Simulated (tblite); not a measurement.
# CH3ClF2Si (SMILES C[Si](F)(F)Cl) at GFN2-xTB

We compute a geometry optimisation of CH3ClF2Si. Input form: a Python script.

The results are computed with tblite 0.8.0.

29 further runs of the same task are left out: 29 set aside as unsound or not needed.

## 1. Starting point

The species is CH3ClF2Si (8 atoms), meant as a singlet with charge 0. As SMILES, `C[Si](F)(F)Cl`. The shape is that of a PBE0-D4/def2-TZVP optimisation. The run starts from this shape.

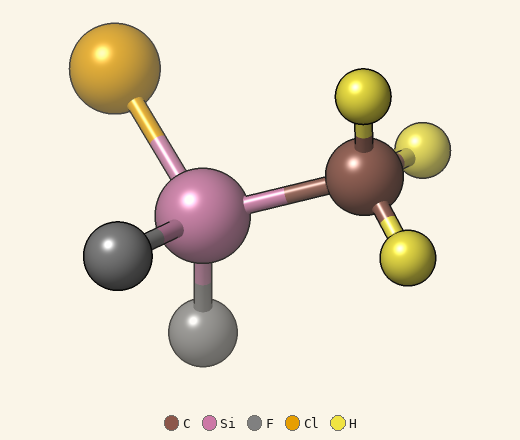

Viewed from a chosen angle; carbon brown, silicon pink, fluorine grey, chlorine amber, hydrogen yellow.

## 2. A geometry optimisation at GFN2-xTB

molecule.xyz reads:

```xyz
8

C     -0.808500    -0.299000     0.512200
Si     0.690600     0.151400    -0.439200
F      1.987000    -0.472300     0.219100
F      0.616200    -0.415600    -1.914200
Cl     0.963100     2.158500    -0.560900
H     -0.917100    -1.385400     0.549800
H     -0.740200     0.080400     1.533400
H     -1.698800     0.124800     0.044100
```

xtb_job.py reads:

```python
"""GFN2-xTB geometry optimisation"""
import json
import numpy as np
from tblite.interface import Calculator
from tblite.interface import symbols_to_numbers
from scipy.optimize import minimize

symbols = list(map(str, np.loadtxt("molecule.xyz", skiprows=2, usecols=0, dtype=str, ndmin=1)))
numbers = np.array(symbols_to_numbers(symbols))
positions = np.loadtxt("molecule.xyz", skiprows=2, usecols=(1, 2, 3), ndmin=2) / 0.5291772

calc = Calculator("GFN2-xTB", numbers, positions, charge=0, uhf=0)
calc.set("verbosity", 0)
calc.set("accuracy", 0.01)
last, frames, energies, grads = [None], [], [], []

def fun(x):
    calc.update(x.reshape(-1, 3))
    last[0] = calc.singlepoint(last[0])
    return float(last[0].get('energy')), last[0].get('gradient').ravel()

def show(x):
    e, g = fun(x)
    frames.append(x.reshape(-1, 3).tolist())
    energies.append(e)
    grads.append(g.reshape(-1, 3).tolist())
    print(f"{len(energies) - 1:4d} {e:16.9f} {np.abs(g).max():12.3e} {np.linalg.norm(g):12.3e}")

print("step      energy/Eh       max grad     grad norm")
show(positions.ravel())
opt = minimize(fun, positions.ravel(), jac=True, method="BFGS", callback=show, options={"gtol": 3e-05, "maxiter": 500})
print("converged:", opt.success, "-", opt.message)
fun(opt.x)
wfn = last[0]
final = opt.x.reshape(-1, 3)
print("final geometry (angstrom)")
for s, p in zip(symbols, final * 0.529177210903):
    print(f"{s:<2} {p[0]:12.6f} {p[1]:12.6f} {p[2]:12.6f}")
print(f"Energy: {wfn.get('energy') * 627.5095:.8f} kcal/mol")
eps = np.atleast_2d(wfn.get("orbital-energies")) * 27.211386
occ = np.atleast_2d(wfn.get("orbital-occupations"))
filled = occ.sum(axis=0) if eps.shape[0] == 1 else occ[0]
homo = np.nonzero(filled > 0.5)[0].max()
print(f"HOMO {eps[0, homo]:.4f} eV")
if homo + 1 < eps.shape[1]:
    print(f"LUMO {eps[0, homo + 1]:.4f} eV, gap {eps[0, homo + 1] - eps[0, homo]:.4f} eV")
mu = wfn.get("dipole") * 2.541746
print(f"dipole: {np.linalg.norm(mu):.4f} D, components " + " ".join(f"{c:.4f}" for c in mu))
q = wfn.get("charges")
print("Charges:", " ".join(f"{s}{i + 1}={c:+.4f}" for i, (s, c) in enumerate(zip(symbols, q))))
out = {k: np.asarray(wfn.get(k)).tolist() for k in ("energy", "gradient", "charges", "dipole", "orbital-energies", "orbital-occupations")}
out.update(symbols=symbols, positions=(positions * 0.529177210903).tolist(), final=final.tolist(), frames=frames, step_energies=energies, grads=grads, success=bool(opt.success))
json.dump(out, open("results.json", "w"))
```

Command:

```bash
$ python xtb_job.py
```

Standard output:

```text
step      energy/Eh       max grad     grad norm
   0    -19.570344027    3.058e-02    4.300e-02
   1    -19.571729510    1.740e-02    2.259e-02
   2    -19.572348011    4.007e-03    1.046e-02
   3    -19.572464784    4.072e-03    9.999e-03
   4    -19.572668800    4.066e-03    9.046e-03
   5    -19.572966956    3.852e-03    8.781e-03
   6    -19.573130108    4.000e-03    8.926e-03
   7    -19.573220160    3.651e-03    7.236e-03
   8    -19.573309210    1.870e-03    4.760e-03
   9    -19.573345957    2.409e-03    4.411e-03
  10    -19.573380938    2.276e-03    4.135e-03
  11    -19.573406704    1.450e-03    2.973e-03
  12    -19.573418478    5.342e-04    1.488e-03
  13    -19.573421499    4.048e-04    1.019e-03
  14    -19.573423107    3.358e-04    1.007e-03
  15    -19.573425574    3.848e-04    1.118e-03
  16    -19.573428684    3.996e-04    1.172e-03
  17    -19.573431227    4.781e-04    1.023e-03
  18    -19.573432894    4.225e-04    8.773e-04
  19    -19.573434255    3.664e-04    8.568e-04
  20    -19.573435886    4.481e-04    9.198e-04
  21    -19.573437716    5.395e-04    9.896e-04
  22    -19.573439600    4.979e-04    1.035e-03
  23    -19.573441634    3.951e-04    1.064e-03
  24    -19.573443879    5.221e-04    1.001e-03
  25    -19.573445664    4.128e-04    6.979e-04
  26    -19.573446358    1.556e-04    2.864e-04
  27    -19.573446465    4.470e-05    9.647e-05
  28    -19.573446478    3.413e-05    7.636e-05
  29    -19.573446488    2.760e-05    7.890e-05
converged: True - Optimization terminated successfully.
final geometry (angstrom)
C     -0.833896    -0.299535     0.528544
Si     0.693283     0.217634    -0.439100
F      2.000341    -0.481735     0.164985
F      0.670608    -0.426634    -1.904311
Cl     1.021583     2.169619    -0.598102
H     -0.922501    -1.382657     0.553494
H     -0.794326     0.051227     1.556081
H     -1.742792     0.094881     0.082708
Energy: -12282.52361919 kcal/mol
HOMO -12.2091 eV
LUMO -4.6958 eV, gap 7.5133 eV
dipole: 2.5734 D, components -2.1638 0.0532 1.3919
Charges: C1=-0.2017 Si2=+0.6523 F3=-0.2408 F4=-0.2408 Cl5=-0.1651 H6=+0.0697 H7=+0.0632 H8=+0.0632
```

It took 1.7 s on 1 thread of Intel Xeon at 2.50GHz (Skylake/Cascade Lake), shared host.

Step by step:

```tsv
step	energy from the first frame kept (eV)	largest force (eV/Å)
0	0.0000	1.6548
2	-0.0545	0.2249
4	-0.0633	0.2472
6	-0.0758	0.2579
8	-0.0807	0.1154
10	-0.0826	0.1179
12	-0.0837	0.0327
14	-0.0838	0.0251
16	-0.0839	0.0293
18	-0.0841	0.0281
20	-0.0841	0.0234
22	-0.0842	0.0262
24	-0.0844	0.0330
26	-0.0844	0.0096
28	-0.0844	0.0022
29	-0.0844	0.0018
```

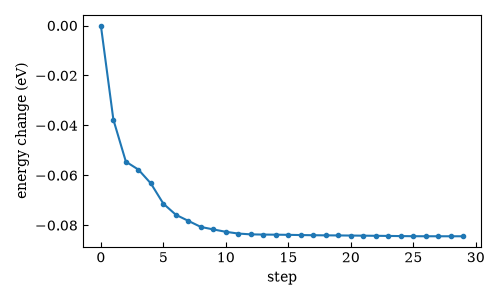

Energy along the run.

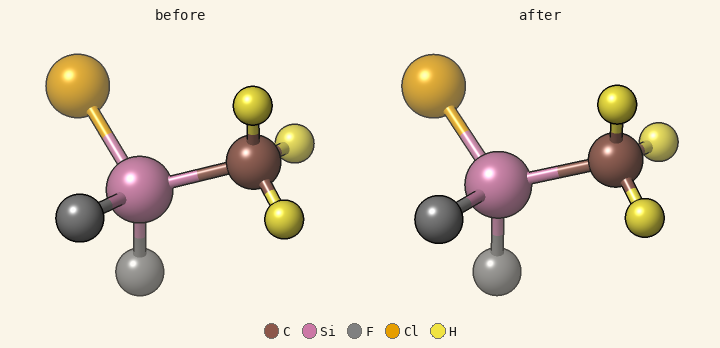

Before and after, at one scale.

After the run. Bond lengths: C1–Si2 1.880 Å, Si2–F3 1.601 Å, Si2–F4 1.601 Å, Si2–Cl5 1.986 Å, C1–H6 1.087 Å, C1–H7 1.086 Å, C1–H8 1.086 Å. Some angles: C1–Si2–F3 110.4°, C1–Si2–F4 110.4°, C1–Si2–Cl5 116.5°, F3–Si2–F4 100.4°, F3–Si2–Cl5 108.9°, F4–Si2–Cl5 108.9°, Si2–C1–H6 110.6°, Si2–C1–H7 111.6°, Si2–C1–H8 111.6°, H6–C1–H7 107.6°.

## 3. Results

Level: GFN2-xTB.

| quantity | value |
| --- | --- |
| total energy at the end | -19.57345 Eh |
| dipole moment | 2.57 D |
| HOMO energy | -12.21 eV |
| LUMO energy | -4.70 eV |
| HOMO–LUMO gap | 7.51 eV |

**Reading.** At the final geometry: Bond lengths: C1–Si2 1.880 Å, Si2–F3 1.601 Å, Si2–F4 1.601 Å, Si2–Cl5 1.986 Å, C1–H6 1.087 Å, C1–H7 1.086 Å, C1–H8 1.086 Å. Some angles: C1–Si2–F3 110.4°, C1–Si2–F4 110.4°, C1–Si2–Cl5 116.5°, F3–Si2–F4 100.4°, F3–Si2–Cl5 108.9°, F4–Si2–Cl5 108.9°, Si2–C1–H6 110.6°, Si2–C1–H7 111.6°, Si2–C1–H8 111.6°, H6–C1–H7 107.6°. The optimisation took 29 steps and changed the energy by -0.084 eV.
